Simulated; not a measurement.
# HfC: response at fixed volumes

The task, for HfC: see how it responds at chosen volumes.

Program: an electronic-structure code. Level of theory: DFT PBE, scalar-relativistic, plane waves, PAW. These are calculated values, not measurements.

3 further runs of the same task are left out: 3 set aside as unsound or not needed.

## 1. Starting point

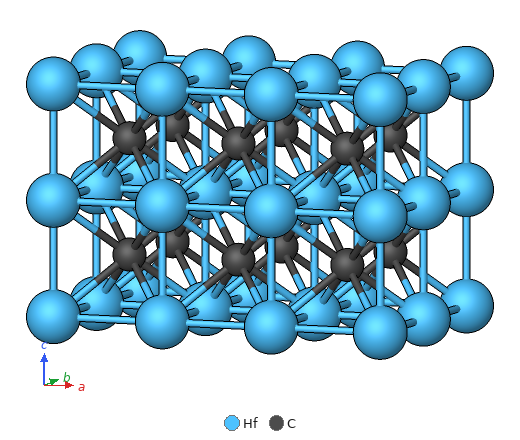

Start, viewed slightly off an axis; hafnium blue, carbon dark grey. 3×2×2 cells are drawn. Atoms on the faces are drawn again on the opposite ones.

As a file:

```
Hf C
1.0
     2.87780    0.00000    0.00000
     0.00000    2.87780    0.00000
     0.00000    0.00000    2.87780
Hf C
1 1
Direct
  0.00000 0.00000 0.00000
  0.50000 0.50000 0.50000
```

This is a trial structure built by rule; it need not be a known or stable form of this composition.

This is a trial structure, the caesium chloride prototype, and another one may lie lower.

## 2. Single point at 0.978 V0

input.yaml reads:

```yaml
crystal:
  lattice:
    - [2.8778, 0.0, 0.0]
    - [0.0, 2.8778, 0.0]
    - [0.0, 0.0, 2.8778]
  atoms:
    - { symbol: Hf, position: [0.0, 0.0, 0.0] }
    - { symbol: C, position: [0.5, 0.5, 0.5] }
basis:
  ecutwfc: 420
kpoints:
  mp_grid: { grid: [14, 14, 14] }
hamiltonian:
  xc: pbe
scf:
  occupations: { method: fermi_dirac, width: 0.15 }
output:
  forces: true
  stress: true
  eigenvalues: true
```

The run is started by

```console
$ dft run input.yaml --threads 1 --pin off --max-ram 1228MiB --backend cpu --events-out ev --progress --plain --runs-dir out
```

What it wrote, shortened:

```text
Warning: RAYON_NUM_THREADS=1 ignored (pool sized by the plan → 1); use --threads N
[...]
Pseudopotentials: kind: paw
Pseudopotential: Hf, paw, valence charge 26, recommended cutoff 420 eV (normal), Hf.paw
Pseudopotential: C, paw, valence charge 4, recommended cutoff 420 eV (normal), C.paw
Functional definition: PBE
[...]
Crystal: 2 atoms, lattice volume = 23.833 Å³
Basis set: ecut = 420 eV, 461 PW (Γ), exchange–correlation on 40×40×40 points (8 copies of the dense FFT grid, shifted against one another)
Bands: 19, of which v1, the nominal top of the filled ones, is band 15 counted from 1 (14 counted from 0)
Symmetry: 48 space group operations
Space group: Pm-3m (ITA 221), of the structure as read, at distance tolerance 2.9e-5 Å
k-points: 120 of 2744
[...]
SCF iter   1: F=—  HF=-15971.483511 eV  |F-HF|=—  |Δ(HF+E_count)|=         —  Δρ=6.32e-3  dr2=1.00e-2  ethr=1.77e-3  ⟨swp⟩=4.7  Hψ=9216  notcnv=0
[...]
SCF iter   7: F=-15971.482767 eV  HF=-15971.482767 eV  |F-HF|=6.73e-11  |Δ(HF+E_count)|=   2.97e-8  Δρ=9.90e-7  dr2=1.36e-10  ethr=4.84e-11  ⟨swp⟩=4.5  Hψ=8004  notcnv=0
[...]
SCF converged after 7 iterations
Free energy (F): -15971.482767 eV
[...]
E sigma→0 (E₀):  -15971.416690 eV
Entropy (-TS):   -0.132155 eV (-66.078 meV/atom)
Fermi energy:    21.727443 eV
[...]
--- Forces (eV/Å), atoms counted from 1 ---
  atom   1  Hf    -0.00000000     0.00000000     0.00000000
  atom   2  C      0.00000000    -0.00000000     0.00000000
[...]
--- Stress (GPa, compression-positive) ---
        5.463256       0.000000       0.000000
        0.000000       5.463256       0.000000
        0.000000       0.000000       5.463256
  P = ⅓ Tr σ = 5.4633 GPa (54.633 kbar)
--- Band table (eV; the first three rows and the last of 120) ---
  k-point 0: bands = ["-39.9011", "-8.1597", "-8.1597", "-8.1597", "8.8095", "10.2317", "10.2317", "10.2317", "10.2576", "10.2576", "10.2576", "10.2897", "19.7452", "19.7452", "22.8291", "22.8291", "22.8291", "28.0016", "28.0016"]
[...]
```

Wall time 2 s (1 thread of Intel Xeon 6975P-C (Granite Rapids), shared host); peak memory 0.39 GiB.

## 3. The same system, input altered

Changes to input.yaml since step 2:

```diff
@@ -15,6 +15,7 @@
 scf:
-  occupations: { method: fermi_dirac, width: 0.15 }
+  occupations: { method: fixed }
+  max_iter: 75
 output:
   forces: true
+  eigenvalues: true
   stress: true
-  eigenvalues: true
```

The run is started by

```console
$ dft run input.yaml --threads 1 --pin off --max-ram 1228MiB --backend cpu --events-out ev --progress --plain --runs-dir out
```

What it wrote, shortened:

```text
Warning: RAYON_NUM_THREADS=1 ignored (pool sized by the plan → 1); use --threads N
[...]
Pseudopotentials: kind: paw
Pseudopotential: Hf, paw, valence charge 26, recommended cutoff 420 eV (normal), Hf.paw
Pseudopotential: C, paw, valence charge 4, recommended cutoff 420 eV (normal), C.paw
Functional definition: PBE
[...]
Crystal: 2 atoms, lattice volume = 23.833 Å³
Basis set: ecut = 420 eV, 461 PW (Γ), exchange–correlation on 40×40×40 points (8 copies of the dense FFT grid, shifted against one another)
Bands: 19, of which v1, the nominal top of the filled ones, is band 15 counted from 1 (14 counted from 0)
Symmetry: 48 space group operations
Space group: Pm-3m (ITA 221), of the structure as read, at distance tolerance 2.9e-5 Å
k-points: 120 of 2744
[...]
SCF iter   1: F=—  HF=-15971.271986 eV  |F-HF|=—  |Δ(HF+E_count)|=         —  Δρ=1.09e-2  dr2=4.25e-2  ethr=1.77e-3  ⟨swp⟩=4.2  Hψ=8549  notcnv=0  defer=195
[...]
SCF iter   7: F=-15971.265250 eV  HF=-15971.265250 eV  |F-HF|=3.91e-9  |Δ(HF+E_count)|=   5.18e-9  Δρ=2.40e-6  dr2=1.65e-9  ethr=3.33e-10  ⟨swp⟩=4.1  Hψ=7913  notcnv=0
WARN: a fill by count may have filled part of one level: at k-index 0 the highest filled band, 22.948916 eV, and the lowest empty band, 22.948916 eV, stand 7.105e-15 eV apart, within the solve's uncertainty, 3.162e-4 eV. If they are one level, whatever splits it, however little, can move [...]
SCF converged after 7 iterations
Free energy (F): -15971.265250 eV
[...]
E sigma→0 (E₀):  -15971.265250 eV
Fermi energy:    22.948916 eV
[...]
--- Forces (eV/Å), atoms counted from 1 ---
  atom   1  Hf    -0.00000000     0.00000000     0.00000000
  atom   2  C      0.00000000    -0.00000000     0.00000000
[...]
--- Stress (GPa, compression-positive) ---
        7.758681      -0.000000       0.000000
       -0.000000       7.758681       0.000000
        0.000000       0.000000       7.758681
  P = ⅓ Tr σ = 7.7587 GPa (77.587 kbar)
--- Band table (eV; the first three rows and the last of 120) ---
  k-point 0: bands = ["-40.0347", "-8.2845", "-8.2845", "-8.2845", "8.8858", "10.1087", "10.1087", "10.1087", "10.1296", "10.1296", "10.1296", "10.1727", "19.6850", "19.6850", "22.9489", "22.9489", "22.9489", "27.9161", "27.9161"]
[...]
```

Run time: 2 s. Hardware: 1 thread of Intel Xeon 6975P-C (Granite Rapids), shared host; peak memory 0.38 GiB.

## 4. A look at that input

This run ends as converged, with warnings (band overlap at count, metallic iterate, unresolved pair at count). Its log warns: «a fill by count may have filled part of one level: at k-index 0 the highest filled band, 22.948916 eV, and the lowest empty band, 22.948916 eV, stand 7.105e-15 eV apart ...»

Look at the input: scf.occupations.method is fixed; scf.occupations.width is missing. What could go wrong: fixed occupations where they can't hold. The run converged, but that does not make its result sound.

The way back: set scf.occupations.method to fermi_dirac and scf.occupations.width to 0.15.

| run | ending | energy change | pressure (GPa) | gap (eV) | force (eV/Å) | cycles | time |
| --- | --- | --- | --- | --- | --- | --- | --- |
| step 2 | converged | 0 | 5.5 | 0.00 | 0.00 | 7 | 2 s |
| altered | converged | +75.7 meV/atom (σ→0) | 7.8 | 0.00 | 0.00 | 7 | 2 s |

Changing the smearing moves the energy by +75.7 meV/atom (σ→0 values), and the pressure goes from 5.5 to 7.8 GPa.

## 5. Phonons at Γ at 0.978 V0

Changes to input.yaml since step 2:

```diff
@@ -17,4 +17,5 @@
 output:
-  forces: true
-  stress: true
   eigenvalues: true
+phonons:
+  method: dfpt
+  eigenvectors: true
```

The run is started by

```console
$ dft run input.yaml --threads 1 --pin off --max-ram 1228MiB --backend cpu --events-out ev --progress --plain --runs-dir out
```

What it wrote:

```text
Warning: RAYON_NUM_THREADS=1 ignored (pool sized by the plan → 1); use --threads N
Engine: dft, x86_64-unknown-linux-gnu
Pseudopotentials: kind: paw
Pseudopotential: Hf, paw, valence charge 26, recommended cutoff 420 eV (normal), Hf.paw
Pseudopotential: C, paw, valence charge 4, recommended cutoff 420 eV (normal), C.paw
Functional definition: PBE
  parameter kappa = 0.804
  parameter beta = 0.06672455060314922
  exchange = pbe_x(kappa = kappa, mu = beta*pi^2/3)
  correlation = pbe_c(beta = beta)
Crystal: 2 atoms, lattice volume = 23.833 Å³
Basis set: ecut = 420 eV, 461 PW (Γ), exchange–correlation on 40×40×40 points (8 copies of the dense FFT grid, shifted against one another)
Bands: 19, of which v1, the nominal top of the filled ones, is band 15 counted from 1 (14 counted from 0)
Symmetry: 48 space group operations
k-points: 288 of 2744 (irreducible under 8 space group operations, time reversal used)
Non-local potential: Hf, projectors of the file, l = 0: 3, l = 1: 2, l = 2: 2, l = 3: 3
Non-local potential: C, projectors of the file, l = 0: 2, l = 1: 2, l = 2: 1
PAW form: soft (Blöchl's): semilocal exchange-correlation on the pseudo side does not see the compensation charge
PAW one-centre angular grid: Hf, 590 points (default); XC on 64 Gauss nodes
PAW one-centre angular grid: C, 110 points (default); XC on 64 Gauss nodes
Initial density: superposition of atomic densities (neutral atoms: chi_scale 0, normalization atom), corrected by the library's trained network
Initial wavefunctions: pseudopotential atomic-orbital guess
Functional: x = pbe(κ = 0.804, μ = 0.2195149727645171), c = pbe(β = 0.06672455060314922)
SCF iter   1: F=—  HF=-15971.483561 eV  |F-HF|=—  |Δ(HF+E_count)|=         —  Δρ=6.32e-3  dr2=1.00e-2  ethr=1.77e-3  ⟨swp⟩=4.7  Hψ=22115  notcnv=0
preconditioner: auto → none  [metal: Δε(μ)=0.043 eV  Ē_g=17.872 eV  σ=0.150 eV  W_gap=0.07  n_scr=6 (ndim 8)  ℏωp=40.2 eV  f_vac=0.000  D(μ)=1.87/eV (n_scr^D=18)  sad-step TF]
SCF iter   2: F=—  HF=-15971.483357 eV  |F-HF|=—  |Δ(HF+E_count)|=   2.04e-4  Δρ=4.29e-3  dr2=5.42e-3  ethr=3.35e-5  ⟨swp⟩=1.0  Hψ=7801  notcnv=0
SCF iter   3: F=—  HF=-15971.483363 eV  |F-HF|=—  |Δ(HF+E_count)|=   5.68e-6  Δρ=1.10e-3  dr2=2.46e-4  ethr=1.81e-5  ⟨swp⟩=2.0  Hψ=8555  notcnv=0
SCF iter   4: F=—  HF=-15971.482766 eV  |F-HF|=—  |Δ(HF+E_count)|=   5.97e-4  Δρ=4.86e-4  dr2=1.78e-5  ethr=8.21e-7  ⟨swp⟩=2.7  Hψ=10304  notcnv=0
SCF iter   5: F=—  HF=-15971.482771 eV  |F-HF|=—  |Δ(HF+E_count)|=   5.73e-6  Δρ=6.36e-5  dr2=1.21e-6  ethr=5.92e-8  ⟨swp⟩=2.0  Hψ=8694  notcnv=0
SCF iter   6: F=—  HF=-15971.482767 eV  |F-HF|=—  |Δ(HF+E_count)|=   4.36e-6  Δρ=9.70e-6  dr2=1.48e-8  ethr=4.02e-9  ⟨swp⟩=2.8  Hψ=9699  notcnv=0
SCF iter   7: F=—  HF=-15971.482767 eV  |F-HF|=—  |Δ(HF+E_count)|=   2.78e-8  Δρ=9.52e-7  dr2=1.14e-10  ethr=4.92e-11  ⟨swp⟩=2.8  Hψ=10554  notcnv=0
SCF iter   8: F=—  HF=-15971.482767 eV  |F-HF|=—  |Δ(HF+E_count)|=  1.46e-11  Δρ=8.49e-8  dr2=9.57e-13  ethr=1.00e-12  ⟨swp⟩=6.4  Hψ=28698  notcnv=0
SCF iter   9: F=-15971.482767 eV  HF=-15971.482767 eV  |F-HF|=1.82e-12  |Δ(HF+E_count)|=  9.09e-12  Δρ=1.55e-8  dr2=3.27e-14  ethr=1.00e-12  ⟨swp⟩=5.6  Hψ=24174  notcnv=0
the search or the solves at the SCF's close seem to have found levels that the self-consistency loop had missed (the run counts 2). By its estimate they hold under 1e-12 electrons; where the run keeps them, the occupations were computed again with them
SCF 1 converged in 9 iterations: F = -15971.482767 eV  dr2 = 3.27e-14
DFPT response loops at Γ: preconditioner auto → Kerker (q_TF=auto, 2.835 Å⁻¹) (partly filled bands, converged f_vac=0.000); β = 1.00, the filter's whole step (`scf.mixing.beta` (0.50) is not read by the response loops under this deck's `scf.mixing.preconditioner`; to damp them name `kerker` or `kerker_dos`, under which they read `scf.mixing.beta`, and type it under 1.00, their step now; both keys bind the ground state too); Broyden in place of MSR1
SCF converged after 9 iterations
Free energy (F): -15971.482767 eV
Harris-Foulkes:  -15971.482767 eV  (|F-HF|=1.82e-12)
Internal energy: -15971.350612 eV  (E = F + TS)
E sigma→0 (E₀):  -15971.416690 eV
Entropy (-TS):   -0.132155 eV (-66.077 meV/atom)
Fermi energy:    21.727446 eV
--- Per-component energies (eV) ---
  E_band       = 150.209785
  E_kinetic    = 513.431927
  E_local      = -4890.014068  (includes V_loc(G=0)·N_el)
  E_nonlocal   = -1217.053915
  E_hartree    = 2327.565811
  E_xc         = -349.223030
  E_vxc        = -327.394226  (∫ρ·V_xc dr)
  E_paw        = -7026.585985  (= ΣΔE_a)
  E_vpaw       = 1416.108447  (= ΣTr[D̂ρ^β])
  E_aug_tail   = 0.000005  (compensation charges beyond the density's cutoff)
  E_ewald      = -5329.471356
  E_smearing   = -0.132155  (= −TS)
  E_closure    = 0.000000  (closes the sum)
  Σ components = -15971.482767   (vs F -15971.482767, Δ=0.00e0)
--- Band table (eV; the first three rows and the last of 288) ---
  k-point 0: bands = ["-39.9011", "-8.1597", "-8.1597", "-8.1597", "8.8095", "10.2317", "10.2317", "10.2317", "10.2576", "10.2576", "10.2576", "10.2897", "19.7452", "19.7452", "22.8291", "22.8291", "22.8291", "28.0016", "28.0016"]
  k-point 1: bands = ["-39.8975", "-8.2201", "-8.1543", "-8.1543", "8.9222", "10.2299", "10.2334", "10.2334", "10.2523", "10.2595", "10.2595", "10.2888", "19.6780", "19.7954", "22.6884", "22.6884", "22.7748", "28.0287", "28.1135"]
  k-point 2: bands = ["-39.8876", "-8.3862", "-8.1390", "-8.1390", "9.2458", "10.2247", "10.2373", "10.2373", "10.2406", "10.2656", "10.2656", "10.2864", "19.2916", "19.9403", "22.3202", "22.3202", "22.9554", "28.1057", "28.4143"]
  k-point 287: bands = ["-39.6922", "-8.9223", "-8.9223", "-8.9223", "10.0870", "10.2298", "10.2298", "10.2298", "10.2963", "10.2963", "10.2963", "14.5947", "16.0667", "16.0667", "16.0667", "30.7139", "30.7139", "30.7139", "31.0171"]
--- Phonons (Γ-DFPT): 2 representative perturbations + reference, on 288 of 2744 k-points (Σ response iterations 7) ---
  k mesh reduced under 8 symmetry operations, with k and −k counted as one. Each operation leaves every solved perturbation unchanged. A smaller set is not used because it would not reduce the number of displacements times k-points to solve
  ASR residual: 2.596e-4 → 0.000e0 eV/Å²; symmetrization residual: 8.340e-7 eV/Å²
  ASR residual per site (eV/Å²): 2.60e-4 3.00e-5
  Γ frequencies (cm⁻¹): 0.00 0.00 0.00 160.87 160.87 160.87
  non-analytic LO–TO correction: not included (Born effective charges unavailable; polar crystals: no LO–TO splitting at Γ)
```

Run time: 21 s. Hardware: 1 thread of Intel Xeon 6975P-C (Granite Rapids), shared host; peak memory 0.76 GiB.

Optical levels at the zone centre, without the three acoustic modes (i: imaginary):

| cm⁻¹ | meV | modes |
| --- | --- | --- |
| 161 | 19.9 | 3 |

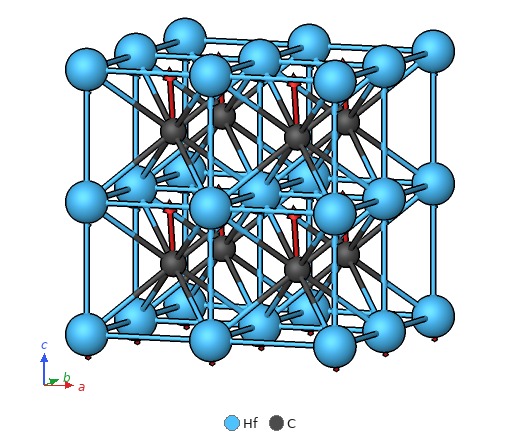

Displacements in the lowest optical mode (161 cm⁻¹), as red arrows in proportion to each atom's move. It is one member of a degenerate level, so its direction within the level is arbitrary.

## 6. Single point at 1.024 V0

input.yaml reads:

```yaml
crystal:
  lattice:
    - [2.9223, 0.0, 0.0]
    - [0.0, 2.9223, 0.0]
    - [0.0, 0.0, 2.9223]
  atoms:
    - { symbol: Hf, position: [0.0, 0.0, 0.0] }
    - { symbol: C, position: [0.5, 0.5, 0.5] }
basis:
  ecutwfc: 420
kpoints:
  mp_grid: { grid: [14, 14, 14] }
hamiltonian:
  xc: pbe
scf:
  occupations: { method: fermi_dirac, width: 0.15 }
output:
  forces: true
  stress: true
  eigenvalues: true
```

The run is started by

```console
$ dft run input.yaml --threads 1 --pin off --max-ram 1228MiB --backend cpu --events-out ev --progress --plain --runs-dir out
```

What it wrote, shortened:

```text
Warning: RAYON_NUM_THREADS=1 ignored (pool sized by the plan → 1); use --threads N
[...]
Pseudopotentials: kind: paw
Pseudopotential: Hf, paw, valence charge 26, recommended cutoff 420 eV (normal), Hf.paw
Pseudopotential: C, paw, valence charge 4, recommended cutoff 420 eV (normal), C.paw
Functional definition: PBE
[...]
Crystal: 2 atoms, lattice volume = 24.956 Å³
Basis set: ecut = 420 eV, 461 PW (Γ), exchange–correlation on 40×40×40 points (8 copies of the dense FFT grid, shifted against one another)
Bands: 19, of which v1, the nominal top of the filled ones, is band 15 counted from 1 (14 counted from 0)
Symmetry: 48 space group operations
Space group: Pm-3m (ITA 221), of the structure as read, at distance tolerance 2.9e-5 Å
k-points: 120 of 2744
[...]
SCF iter   1: F=—  HF=-15971.486525 eV  |F-HF|=—  |Δ(HF+E_count)|=         —  Δρ=4.92e-3  dr2=4.26e-3  ethr=1.77e-3  ⟨swp⟩=4.8  Hψ=9319  notcnv=0
[...]
SCF iter   6: F=-15971.486839 eV  HF=-15971.486839 eV  |F-HF|=1.59e-8  |Δ(HF+E_count)|=   2.89e-7  Δρ=4.49e-6  dr2=4.37e-9  ethr=3.33e-10  ⟨swp⟩=4.1  Hψ=11534  notcnv=0
[...]
SCF converged after 6 iterations
Free energy (F): -15971.486839 eV
[...]
E sigma→0 (E₀):  -15971.418719 eV
Entropy (-TS):   -0.136240 eV (-68.120 meV/atom)
Fermi energy:    20.672642 eV
[...]
--- Forces (eV/Å), atoms counted from 1 ---
  atom   1  Hf    -0.00000000     0.00000000    -0.00000000
  atom   2  C      0.00000000    -0.00000000     0.00000000
[...]
--- Stress (GPa, compression-positive) ---
       -3.934786       0.000000       0.000000
        0.000000      -3.934786       0.000000
        0.000000       0.000000      -3.934786
  P = ⅓ Tr σ = -3.9348 GPa (-39.348 kbar)
--- Band table (eV; the first three rows and the last of 120) ---
  k-point 0: bands = ["-41.0774", "-9.3720", "-9.3720", "-9.3720", "8.0196", "9.0327", "9.0327", "9.0327", "9.0562", "9.0562", "9.0562", "9.0830", "18.8306", "18.8306", "21.7109", "21.7109", "21.7109", "26.6463", "26.6463"]
[...]
```

Run time: 1.6 s. Hardware: 1 thread of Intel Xeon 6975P-C (Granite Rapids), shared host; peak memory 0.4 GiB.

## 7. Phonons at Γ at 1.024 V0

Changes to input.yaml since step 6:

```diff
@@ -17,4 +17,5 @@
 output:
-  forces: true
-  stress: true
   eigenvalues: true
+phonons:
+  method: dfpt
+  eigenvectors: true
```

The run is started by

```console
$ dft run input.yaml --threads 1 --pin off --max-ram 1228MiB --backend cpu --events-out ev --progress --plain --runs-dir out
```

What it wrote, shortened:

```text
Warning: RAYON_NUM_THREADS=1 ignored (pool sized by the plan → 1); use --threads N
[...]
Pseudopotentials: kind: paw
Pseudopotential: Hf, paw, valence charge 26, recommended cutoff 420 eV (normal), Hf.paw
Pseudopotential: C, paw, valence charge 4, recommended cutoff 420 eV (normal), C.paw
Functional definition: PBE
[...]
Crystal: 2 atoms, lattice volume = 24.956 Å³
Basis set: ecut = 420 eV, 461 PW (Γ), exchange–correlation on 40×40×40 points (8 copies of the dense FFT grid, shifted against one another)
Bands: 19, of which v1, the nominal top of the filled ones, is band 15 counted from 1 (14 counted from 0)
Symmetry: 48 space group operations
k-points: 288 of 2744 (irreducible under 8 space group operations, time reversal used)
[...]
SCF iter   1: F=—  HF=-15971.486609 eV  |F-HF|=—  |Δ(HF+E_count)|=         —  Δρ=4.92e-3  dr2=4.26e-3  ethr=1.77e-3  ⟨swp⟩=4.9  Hψ=22540  notcnv=0
[...]
Free energy (F): -15971.486839 eV
[...]
E sigma→0 (E₀):  -15971.418720 eV
Entropy (-TS):   -0.136238 eV (-68.119 meV/atom)
Fermi energy:    20.672633 eV
[...]
--- Band table (eV; the first three rows and the last of 288) ---
  k-point 0: bands = ["-41.0774", "-9.3719", "-9.3719", "-9.3719", "8.0196", "9.0325", "9.0325", "9.0325", "9.0560", "9.0560", "9.0560", "9.0828", "18.8306", "18.8306", "21.7109", "21.7109", "21.7109", "26.6463", "26.6463"]
[...]
--- Phonons (Γ-DFPT): 2 representative perturbations + reference, on 288 of 2744 k-points (Σ response iterations 7) ---
  k mesh reduced under 8 symmetry operations, with k and −k counted as one. Each operation leaves every solved perturbation unchanged. A smaller set is not used because it would not reduce the number of displacements times k-points to solve
  ASR residual: 1.789e-4 → 0.000e0 eV/Å²; symmetrization residual: 6.601e-7 eV/Å²
  ASR residual per site (eV/Å²): 1.79e-4 9.13e-6
  Γ frequencies (cm⁻¹): 0.00 0.00 0.00 60.40 60.40 60.40
  non-analytic LO–TO correction: not included (Born effective charges unavailable; polar crystals: no LO–TO splitting at Γ)
```

Run time: 22 s. Hardware: 1 thread of Intel Xeon 6975P-C (Granite Rapids), shared host; peak memory 0.76 GiB.

The optical modes at Γ, the three translations left out (i: imaginary):

```
cm⁻¹  meV  modes
  60  7.5      3
```

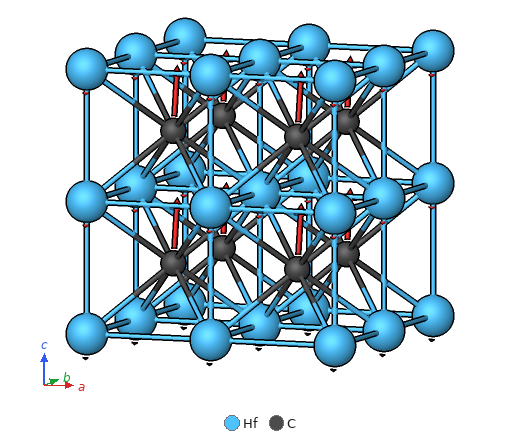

Displacements in the lowest optical mode (60 cm⁻¹), as red arrows in proportion to each atom's move. It is one member of a degenerate level, so its direction within the level is arbitrary.

## 8. The volumes side by side

Pressures: 5.5, -3.9 GPa. Modes by rank, without the LO field; the k mesh follows the cell.

|  | 0.978 V0 | 1.024 V0 |
| --- | --- | --- |
| volume (Å³/atom) | 11.92 | 12.48 |
| gap on the mesh (eV) | 0.00 | 0.00 |
| mode 1 (cm⁻¹) | 161 | 60 |

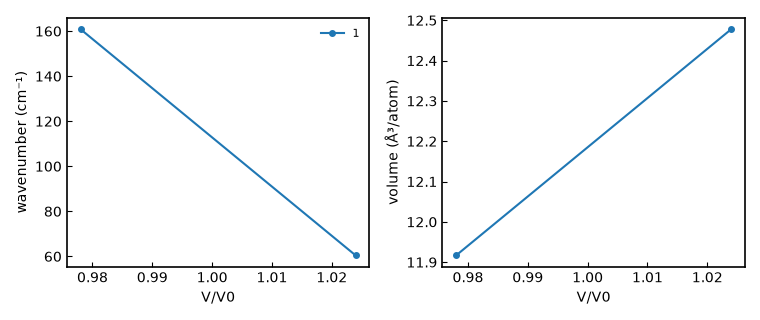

Optical modes at Γ by rank (imaginary ones below zero) and volume.

## 9. Outcome

| quantity | value |
| --- | --- |
| pressure, gap at 0.978 V0 | 5.5 GPa, none (metal) |
| optical modes at Γ at 0.978 V0 | 161 cm⁻¹ |
| pressure, gap at 1.024 V0 | -3.9 GPa, none (metal) |
| optical modes at Γ at 1.024 V0 | 60 cm⁻¹ |
| step 3, run with occupations.method fixed, width left out (against step 2) | converged, 7 SCF cycles; not a sound result |

**Reading.** No zone-centre mode at 0.978 V0 is imaginary. That tests stability at Γ alone. All optical modes at Γ at 1.024 V0 are real. From the smallest to the largest volume the highest mode goes from 161 to 60 cm⁻¹ and the lowest from 161 to 60 cm⁻¹. The runs treat Hf without spin-orbit coupling. In a metal such response values depend on mesh and smearing, which were not converged here.
